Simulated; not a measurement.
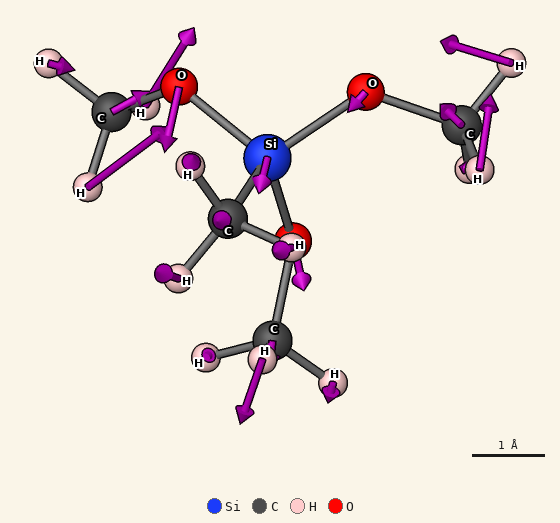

A relaxation of C₄H₁₂O₃Si. The starting structure is drawn; purple arrows show the displacements, at their true length. The two geometries are superimposed by the best rigid fit.

The picture is a ball-and-stick view, seen at a tilt.

The run prepares the start of a later molecular dynamics calculation, from a guessed geometry.

These are results of RHF/6-31G, not measurements. Set-up: no spin polarisation; force threshold 0.02 eV/Å; at most 40 steps.

### Describe the change and its energy.

The largest move after the best rigid fit is that of an H atom, 1.82 Å. Largest moves by element: H 1.82 Å, O 1.03 Å, Si 0.63 Å, C 0.63 Å. Near-neighbour distances that change, for instance: C–H 1.110 → 1.083 Å, O–Si 1.680 → 1.672 Å. Among the angles between lasting bonds that change: Si–O–C 125.0° → 137.5°, Si–O–C 125.0° → 136.0°, O–Si–O 109.5° → 105.4°. Among other motions, groups turn about O–Si by about 110°, O–Si by about 75°, C–O by about 55°. Over 26 accepted moves (30 points after the start) the energy falls by 72.4 kJ/mol. The largest force component goes from 1.1 to 0.014 eV/Å. The line search rejected the trial steps at points 10, 16, 17, 19 of the run, counted from 0. The forces were under the threshold at step 18 (counted from 0), but the run went on from there.

Limits of the set-up: the basis has no polarisation functions, which atoms past neon need; Hartree-Fock leaves out electron correlation.

Cost: a run of the calculation behind this (20 atoms in its input) took 2.4 min (wall time) on 2 threads of Arm Neoverse N1, with a peak memory of 0.26 GiB. The command was `dft run input.yaml --threads 2 --pin off --max-ram 3072MiB --backend cpu --events-out ev --progress --plain --runs-dir out`. The host was shared with other jobs. The program was a development build.
